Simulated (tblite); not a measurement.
## C₇H₈NOP: geometry relaxation

- system: C₇H₈NOP, SMILES CC(C)c1occ(C#N)p1
- method: GFN2-xTB geometry optimisation, gas phase (tblite 0.8.0)

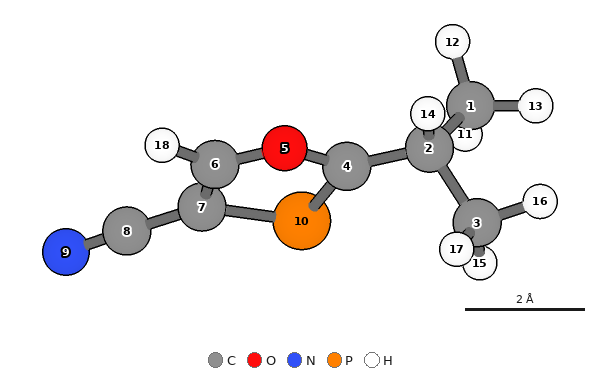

The starting structure (ball-and-stick view, seen at a tilt; atoms are numbered from 1 in the order of the input). Bond lengths as drawn: C–C 1.37 to 1.52 Å, C–H 1.10 to 1.13 Å, C–N 1.18 Å, C–O 1.24 to 1.25 Å and C–P 1.78 to 1.85 Å.

**The input**
```
{"job": {"kind": "relax", "xc": "GFN2-xTB", "basis": "xTB"}, "charge": 0, "multiplicity": 1}
C     -1.944400     0.955200     0.749700
C     -1.308200     0.262700    -0.428500
C     -1.990200    -1.088500    -0.560500
C      0.149200     0.129100    -0.202200
O      1.082100     0.519500    -0.915400
C      2.312000     0.392600    -0.712800
C      2.742400    -0.239600     0.420800
C      4.105200    -0.474000     0.833600
N      5.212200    -0.691100     1.170100
P      1.167800    -0.629800     1.142400
H     -1.682800     0.536900     1.731500
H     -1.763700     2.061800     0.712200
H     -3.057100     0.818400     0.646200
H     -1.456300     0.794500    -1.382600
H     -1.856000    -1.723100     0.327300
H     -3.098500    -0.857500    -0.598900
H     -1.708000    -1.543000    -1.516500
H      3.085300     0.782300    -1.428100
```

The first line tells a small driver script what to run in tblite; the rest is the geometry in Å.

Run on 1 CPU thread, shared host.

Run as:
```bash
OMP_NUM_THREADS=1 python <driver script> task.json out
```

**Log**
```
step      E/eV     max force
  0    -774.35308    8.084
  1    -775.35266    8.608
  2    -775.08536    8.840
  3    -775.76098    2.887
  4    -775.86019    2.166
  5    -775.93533    2.028
  6    -776.04358    0.477
  7    -776.06746    0.434
  8    -776.11325    0.535
  9    -776.13020    0.472
 10    -776.14555    0.223
 11    -776.15359    0.204
 12    -776.16147    0.209
 13    -776.16943    0.228
 14    -776.17867    0.272
 15    -776.18698    0.208
 16    -776.19395    0.247
 17    -776.20040    0.232
 18    -776.20714    0.210
 19    -776.21239    0.164
 20    -776.21574    0.119
 21    -776.21820    0.129
 22    -776.22048    0.125
 23    -776.22269    0.129
 24    -776.22460    0.092
 25    -776.22621    0.109
 26    -776.22761    0.102
 27    -776.22878    0.069
 28    -776.22971    0.065
 29    -776.23053    0.063
 30    -776.23148    0.077
 31    -776.23260    0.094
 32    -776.23360    0.086
 33    -776.23431    0.071
 34    -776.23487    0.062
 35    -776.23544    0.060
 36    -776.23598    0.064
 37    -776.23635    0.038
 38    -776.23659    0.036
 39    -776.23683    0.044
 40    -776.23712    0.054
 41    -776.23735    0.043
 42    -776.23746    0.019
 43    -776.23750    0.017
 44    -776.23755    0.021
 45    -776.23761    0.031
 46    -776.23769    0.029
 47    -776.23774    0.021
 48    -776.23779    0.022
 49    -776.23785    0.026
 50    -776.23797    0.039
 51    -776.23816    0.040
 52    -776.23837    0.035
 53    -776.23851    0.021
 54    -776.23858    0.023
 55    -776.23863    0.023
 56    -776.23867    0.011
 57    -776.23869    0.008
```

**Trajectory as extended XYZ (Å, eV, eV/Å), 6 of the 58 frames kept, from step=0 to step=57**
```
18
Properties=species:S:1:pos:R:3:forces:R:3 step=0 energy=-774.35308
C    -1.9444    0.9552    0.7497   -1.5600   1.4050   0.2170
C    -1.3082    0.2627   -0.4285    0.4200  -0.2640  -0.0640
C    -1.9902   -1.0885   -0.5605   -1.4370   0.0040  -0.2770
C     0.1492    0.1291   -0.2022    0.8740  -3.1710   5.4660
O     1.0821    0.5195   -0.9154    0.0280   3.9000  -7.0810
C     2.3120    0.3926   -0.7128    4.4290   0.6080  -1.1170
C     2.7424   -0.2396    0.4208   -0.0660  -0.4680   0.9060
C     4.1052   -0.4740    0.8336    1.4910  -0.4950   0.5900
N     5.2122   -0.6911    1.1701   -3.4810   0.7220  -1.0610
P     1.1678   -0.6298    1.1424   -1.9340  -1.1350   2.0900
H    -1.6828    0.5369    1.7315    0.2540   0.1850  -0.5470
H    -1.7637    2.0618    0.7122    0.0270  -0.9750   0.3150
H    -3.0571    0.8184    0.6462    0.9090   0.3250   0.2070
H    -1.4563    0.7945   -1.3826   -0.0020   0.1850   0.3240
H    -1.8560   -1.7231    0.3273    0.3150   0.1350  -0.6020
H    -3.0985   -0.8575   -0.5989    1.0600  -0.4990  -0.1810
H    -1.7080   -1.5430   -1.5165   -0.0300  -0.3340   0.5450
H     3.0853    0.7823   -1.4281   -1.2960  -0.1270   0.2700
18
Properties=species:S:1:pos:R:3:forces:R:3 step=11 energy=-776.15359
C    -1.9291    0.9896    0.7706    0.0260  -0.0150  -0.0860
C    -1.2321    0.2298   -0.3679    0.1050   0.0090   0.0000
C    -1.9611   -1.1093   -0.5658    0.0480   0.1120  -0.0210
C     0.2428    0.0666   -0.1170    0.0010   0.0020  -0.0220
O     1.0528    0.5888   -1.0622   -0.0310   0.0200  -0.0340
C     2.3370    0.4270   -0.7787   -0.0250  -0.0630   0.0970
C     2.5925   -0.2270    0.3960   -0.0450  -0.0300   0.0390
C     3.8983   -0.4844    0.8392   -0.0510   0.0800  -0.1470
N     4.9949   -0.6571    1.1256    0.0120  -0.0730   0.1400
P     1.0624   -0.6702    1.2068   -0.0530  -0.0180   0.0060
H    -1.6501    0.5725    1.7375    0.0120   0.0240  -0.0650
H    -1.7021    2.0533    0.7554    0.1770  -0.0600   0.0330
H    -3.0035    0.8843    0.6450   -0.0350   0.0560   0.0810
H    -1.2938    0.8208   -1.2917   -0.1830  -0.0790   0.0440
H    -1.8039   -1.7687    0.2875    0.0580   0.0830  -0.0540
H    -3.0244   -0.8962   -0.6462   -0.0290  -0.1210  -0.0270
H    -1.6591   -1.6232   -1.4760    0.1680   0.0450   0.0680
H     3.0695    0.8096   -1.4697   -0.1560   0.0270  -0.0530
18
Properties=species:S:1:pos:R:3:forces:R:3 step=23 energy=-776.22269
C    -1.8940    1.0084    0.7872   -0.0310   0.0280   0.0460
C    -1.2602    0.2415   -0.3717   -0.0940   0.0050  -0.0110
C    -1.9116   -1.1265   -0.5669   -0.0280  -0.0610  -0.0090
C     0.2088    0.0821   -0.1384   -0.0120   0.0360  -0.0330
O     1.0039    0.6025   -1.0853    0.1000   0.0030   0.0150
C     2.2876    0.4336   -0.8051    0.0820   0.0010   0.0010
C     2.5482   -0.2255    0.3656    0.0070  -0.0050   0.0040
C     3.8391   -0.4953    0.8459    0.0390   0.0390  -0.0780
N     4.9045   -0.7011    1.2196   -0.1270  -0.0130   0.0170
P     1.0192   -0.6710    1.1806    0.0050   0.0300  -0.0400
H    -1.6221    0.5433    1.7324   -0.0440  -0.0170   0.0230
H    -1.5462    2.0387    0.7925    0.0400   0.0020   0.0470
H    -2.9773    1.0177    0.6973    0.0040  -0.0300  -0.0210
H    -1.3835    0.8214   -1.2918    0.0050   0.0230  -0.0390
H    -1.7357   -1.7534    0.3044   -0.0180  -0.0060   0.0220
H    -2.9834   -1.0234   -0.7181    0.0040   0.0280   0.0350
H    -1.4937   -1.6182   -1.4421    0.0290  -0.0500   0.0110
H     2.9879    0.8316   -1.5179    0.0390  -0.0120   0.0100
18
Properties=species:S:1:pos:R:3:forces:R:3 step=34 energy=-776.23487
C    -1.8909    1.0012    0.7966    0.0030  -0.0080   0.0010
C    -1.2693    0.2496   -0.3812    0.0300   0.0090  -0.0130
C    -1.8979   -1.1341   -0.5524    0.0080  -0.0060   0.0100
C     0.2091    0.1145   -0.1747    0.0080   0.0030  -0.0010
O     1.0147    0.6320   -1.1178    0.0020  -0.0080  -0.0010
C     2.2974    0.4501   -0.8317    0.0070  -0.0080   0.0060
C     2.5428   -0.2128    0.3379   -0.0130  -0.0040   0.0200
C     3.8169   -0.5014    0.8418    0.0240   0.0160  -0.0120
N     4.8535   -0.7367    1.2719    0.0220  -0.0200   0.0110
P     1.0106   -0.6443    1.1462   -0.0490  -0.0100   0.0240
H    -1.6627    0.4950    1.7322    0.0020  -0.0510  -0.0050
H    -1.4947    2.0124    0.8499   -0.0190   0.0180   0.0100
H    -2.9704    1.0520    0.6848   -0.0150   0.0240  -0.0180
H    -1.4318    0.8242   -1.2989    0.0390   0.0260  -0.0160
H    -1.7326   -1.7341    0.3393   -0.0040   0.0000   0.0400
H    -2.9672   -1.0436   -0.7226   -0.0180   0.0010   0.0070
H    -1.4546   -1.6495   -1.4010   -0.0020  -0.0140  -0.0150
H     3.0183    0.8316   -1.5319   -0.0240   0.0330  -0.0470
18
Properties=species:S:1:pos:R:3:forces:R:3 step=46 energy=-776.23769
C    -1.8947    0.9957    0.7927    0.0060  -0.0080  -0.0130
C    -1.2651    0.2538   -0.3874    0.0080  -0.0050  -0.0050
C    -1.8966   -1.1311   -0.5457    0.0060   0.0060   0.0030
C     0.2121    0.1182   -0.1767   -0.0020   0.0000   0.0110
O     1.0165    0.6329   -1.1216   -0.0080  -0.0040   0.0060
C     2.2996    0.4538   -0.8361    0.0010   0.0010   0.0000
C     2.5466   -0.2053    0.3358   -0.0030   0.0030   0.0000
C     3.8198   -0.5002    0.8399   -0.0170   0.0000  -0.0020
N     4.8493   -0.7526    1.2776    0.0290  -0.0030  -0.0020
P     1.0132   -0.6354    1.1468   -0.0070  -0.0010   0.0050
H    -1.6854    0.4593    1.7164   -0.0170   0.0030   0.0050
H    -1.4902    2.0017    0.8767    0.0040   0.0000   0.0010
H    -2.9719    1.0631    0.6639    0.0020   0.0100  -0.0050
H    -1.4176    0.8289   -1.3071   -0.0070   0.0020   0.0050
H    -1.7324   -1.7139    0.3588   -0.0100  -0.0110  -0.0060
H    -2.9666   -1.0399   -0.7154    0.0060  -0.0010   0.0040
H    -1.4564   -1.6628   -1.3864    0.0010   0.0030   0.0030
H     3.0111    0.8402   -1.5439    0.0080   0.0050  -0.0100
18
Properties=species:S:1:pos:R:3:forces:R:3 step=57 energy=-776.23869
C    -1.9017    0.9969    0.7900    0.0030  -0.0020  -0.0030
C    -1.2632    0.2492   -0.3810   -0.0020   0.0000  -0.0040
C    -1.8953   -1.1349   -0.5436    0.0020   0.0030   0.0010
C     0.2134    0.1176   -0.1650   -0.0040  -0.0010   0.0030
O     1.0139    0.6316   -1.1140   -0.0010  -0.0060   0.0020
C     2.2983    0.4557   -0.8334    0.0010  -0.0010   0.0000
C     2.5510   -0.1995    0.3397   -0.0030  -0.0010   0.0010
C     3.8279   -0.4984    0.8329    0.0000   0.0020  -0.0030
N     4.8628   -0.7556    1.2550    0.0010   0.0040  -0.0030
P     1.0209   -0.6280    1.1589   -0.0060  -0.0060   0.0000
H    -1.7344    0.4479    1.7149   -0.0010   0.0000   0.0000
H    -1.4695    1.9897    0.8929   -0.0050   0.0010   0.0050
H    -2.9727    1.0983    0.6330    0.0060   0.0030  -0.0010
H    -1.4105    0.8227   -1.3026   -0.0040   0.0020  -0.0020
H    -1.7392   -1.7224    0.3593    0.0020   0.0040  -0.0020
H    -2.9642   -1.0402   -0.7185    0.0060  -0.0040   0.0000
H    -1.4517   -1.6650   -1.3835   -0.0030   0.0030   0.0040
H     3.0053    0.8408   -1.5468    0.0070  -0.0010   0.0010
```

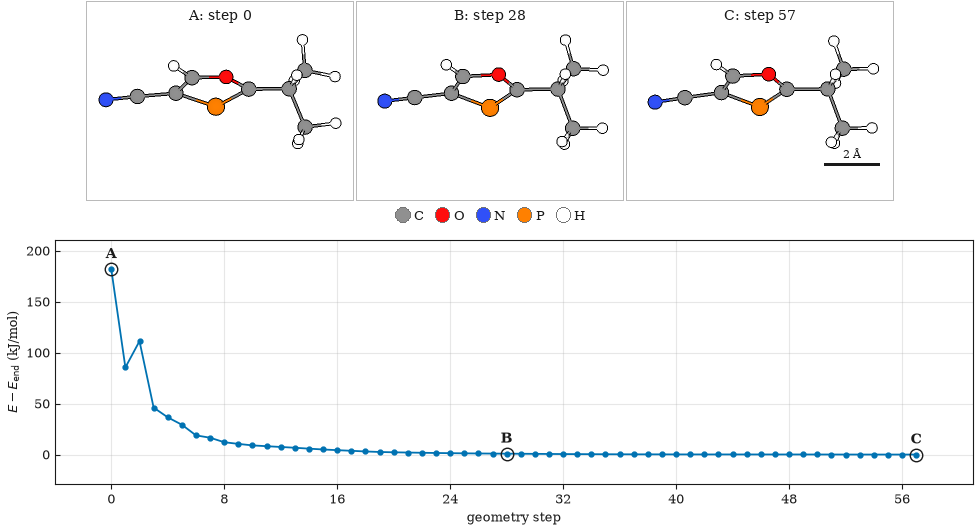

Frames of the relaxation (ball-and-stick view, seen at a tilt) above the curves, on which the letters mark them (steps are counted from 0).

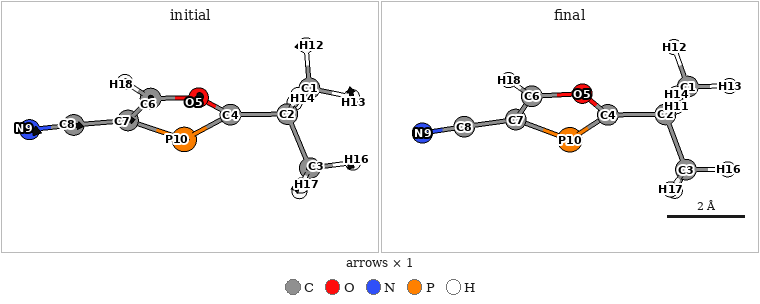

Before (left) and after (right) the relaxation, at one scale (ball-and-stick view, seen at a tilt). The black arrows give the displacements, at true length. The largest move after the best rigid fit is that of N9, 0.36 Å. Largest moves by element: N 0.36 Å, H 0.35 Å, C 0.28 Å, O 0.24 Å, P 0.15 Å. Distances before and after: C4–P10 1.850 → 1.721 Å, C4–O5 1.237 → 1.344 Å, O5–C6 1.253 → 1.326 Å, C6–H18 1.123 → 1.076 Å. Among the angles that change: O5–C4–P10 97.7° → 115.4°, C4–O5–C6 127.9° → 112.1°, C2–C4–O5 128.7° → 116.9°. After 57 geometry steps the energy has fallen by 181.9 kJ/mol. The largest force component goes from 7.1 to 0.007 eV/Å. (Atoms are counted from 1 in the order of the input.)

**Summary**

| quantity | value |
| --- | --- |
| outcome | converged |
| total energy | −776.2387 eV |
| peak memory | 0.18 GiB |

Timing: the GFN2-xTB geometry optimisation behind this (18 atoms in its input) took 0.47 s of wall time on one thread of Arm Neoverse V1. The machine was shared with other jobs.
